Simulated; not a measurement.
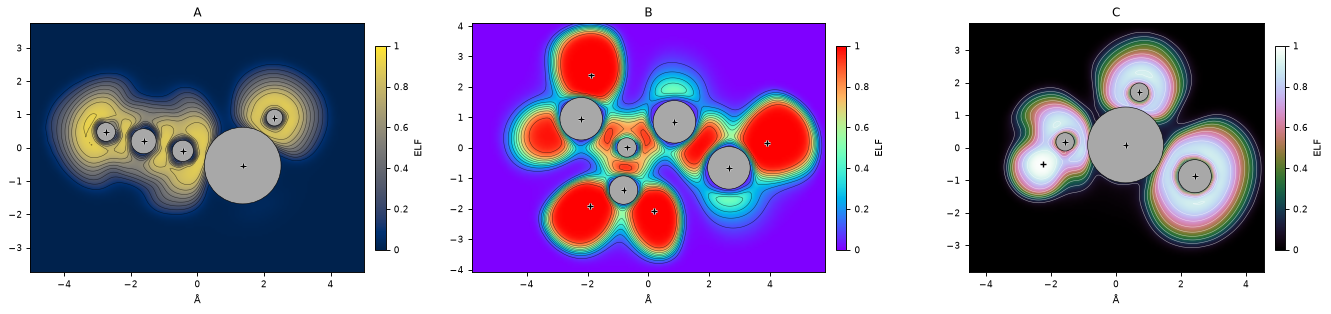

The electron localisation function of 3 systems, each on a plane through atoms (crosses mark nuclei in the plane; grey discs cover the cores).

Computed with an electronic-structure code, isolated molecule in a Gaussian basis; Kohn-Sham density functional theory, functional PBE0.

System 1: CF3NOTi, the plane of atoms F4, Ti7 and N5. Geometry: PBE0-D4/def2-SVP.

```json
{"atom": "C", "x (Å)": "0.3112", "y (Å)": "1.9085", "z (Å)": "0.5098"}
{"atom": "F", "x (Å)": "-1.3676", "y (Å)": "-1.7100", "z (Å)": "0.7323"}
{"atom": "F", "x (Å)": "1.3156", "y (Å)": "-1.9115", "z (Å)": "-0.0923"}
{"atom": "F", "x (Å)": "-0.6627", "y (Å)": "-1.1052", "z (Å)": "-1.9243"}
{"atom": "N", "x (Å)": "0.1293", "y (Å)": "0.7513", "z (Å)": "0.1991"}
{"atom": "O", "x (Å)": "0.4856", "y (Å)": "3.0176", "z (Å)": "0.8076"}
{"atom": "Ti", "x (Å)": "-0.1502", "y (Å)": "-1.0185", "z (Å)": "-0.2779"}
```

System 2: BH12NSi4 (SMILES BN([SiH2][SiH3])[SiH2][SiH3]), the plane of atoms N2, Si5 and Si6. Geometry: PBE0-D4/def2-SVP.

```json
{"atom": "B", "x (Å)": "0.2959", "y (Å)": "-0.0654", "z (Å)": "-1.6767"}
{"atom": "N", "x (Å)": "-0.4154", "y (Å)": "-0.1650", "z (Å)": "-0.4641"}
{"atom": "Si", "x (Å)": "-0.8348", "y (Å)": "-1.7903", "z (Å)": "0.1372"}
{"atom": "Si", "x (Å)": "1.0613", "y (Å)": "-2.7317", "z (Å)": "1.1459"}
{"atom": "Si", "x (Å)": "-0.8402", "y (Å)": "1.2582", "z (Å)": "0.5126"}
{"atom": "Si", "x (Å)": "0.1016", "y (Å)": "3.2163", "z (Å)": "-0.3656"}
{"atom": "H", "x (Å)": "0.5817", "y (Å)": "-1.0723", "z (Å)": "-2.2913"}
{"atom": "H", "x (Å)": "0.6271", "y (Å)": "1.0172", "z (Å)": "-2.1127"}
{"atom": "H", "x (Å)": "-1.9272", "y (Å)": "-1.6250", "z (Å)": "1.1473"}
{"atom": "H", "x (Å)": "-1.3409", "y (Å)": "-2.6315", "z (Å)": "-0.9870"}
{"atom": "H", "x (Å)": "1.5278", "y (Å)": "-1.8349", "z (Å)": "2.2484"}
{"atom": "H", "x (Å)": "2.1552", "y (Å)": "-2.8577", "z (Å)": "0.1342"}
{"atom": "H", "x (Å)": "0.7597", "y (Å)": "-4.0824", "z (Å)": "1.7128"}
{"atom": "H", "x (Å)": "-0.3495", "y (Å)": "1.0319", "z (Å)": "1.9102"}
{"atom": "H", "x (Å)": "-2.3304", "y (Å)": "1.3770", "z (Å)": "0.5935"}
{"atom": "H", "x (Å)": "1.5883", "y (Å)": "3.0990", "z (Å)": "-0.4521"}
{"atom": "H", "x (Å)": "-0.4579", "y (Å)": "3.5355", "z (Å)": "-1.7130"}
{"atom": "H", "x (Å)": "-0.2401", "y (Å)": "4.3325", "z (Å)": "0.5722"}
```

System 3: Cl2H2O3W, the plane of atoms O3, W6 and O5. Geometry: PBE0-D4/def2-SVP; core potentials replace the inner electrons of W.

```xyz
8

Cl   -1.3930    1.5985   -1.3113
Cl    0.1096    1.8921    1.4788
O    -1.5707   -0.6743    1.0281
O     1.3404   -0.5172    0.6336
O    -0.2117   -1.1289   -1.3205
W    -0.3854    0.0661    0.0984
H     1.7843   -0.1068    1.3862
H     0.4185   -1.1865   -2.0492
```

**Which map belongs to which system?**

Panel A is system 1, CF3NOTi: the plane holds C, F, N, O and Ti. C–O (1.16 Å): the ELF peaks at about 0.85 between the atoms (a multiple bond). Panel B is system 2, BH12NSi4: the plane holds B, N, Si and H. B–N (1.41 Å): the ELF peaks at about 0.95 between the atoms (a polar covalent bond). Panel C is system 3, Cl2H2O3W: the plane holds Cl, O, W and H. W–O (1.68 Å): the ELF peaks at about 0.80 in the valence shell of O, 0.5 Å from its nucleus, and drops to about 0.40 between the two atoms.

Timing: 3 timed runs behind this (inputs of 7 to 18 atoms) took 6.6 to 14 s of wall time each, on 2 threads of Arm Neoverse V2. Launch command of the longest: `dft run input.yaml --threads 2 --pin off --max-ram 6090MiB --events-out events.jsonl --progress --plain --runs-dir runs`. The hosts were shared, so the times are rough. The program was a development build.
